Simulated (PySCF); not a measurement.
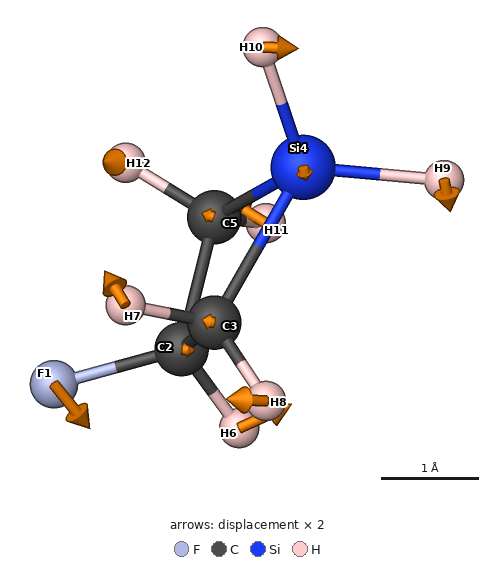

A relaxation of C₃H₇FSi. The starting structure is drawn; orange arrows show the displacements, magnified 2 times. The two geometries are superimposed by the best rigid fit.

A ball-and-stick model, seen from a free direction.

The start comes from GFN2-xTB.

All numbers below come from PBE0-D3(BJ)/def2-SVP geometry optimisation, gas phase (PySCF). 

What happened in the run?

Over 8 geometry steps the energy falls by 0.123 eV. Largest force component: 1.2 eV/Å at the start, 0.021 eV/Å at the end. F1 moves most after the best rigid fit: 0.32 Å. By element the largest moves are F 0.32 Å, H 0.31 Å, Si 0.08 Å, C 0.07 Å. Some distances before and after: Si4–H10 1.460 → 1.492 Å, C3–H7 1.088 → 1.103 Å, C3–Si4 1.913 → 1.900 Å, C2–H6 1.094 → 1.106 Å. Bond angles that change, for instance: Si4–C5–H12 113.4° → 108.6°, Si4–C5–H11 120.4° → 124.6°, C2–C5–Si4 90.4° → 86.6°. The run took about 25 core-seconds on a shared host.
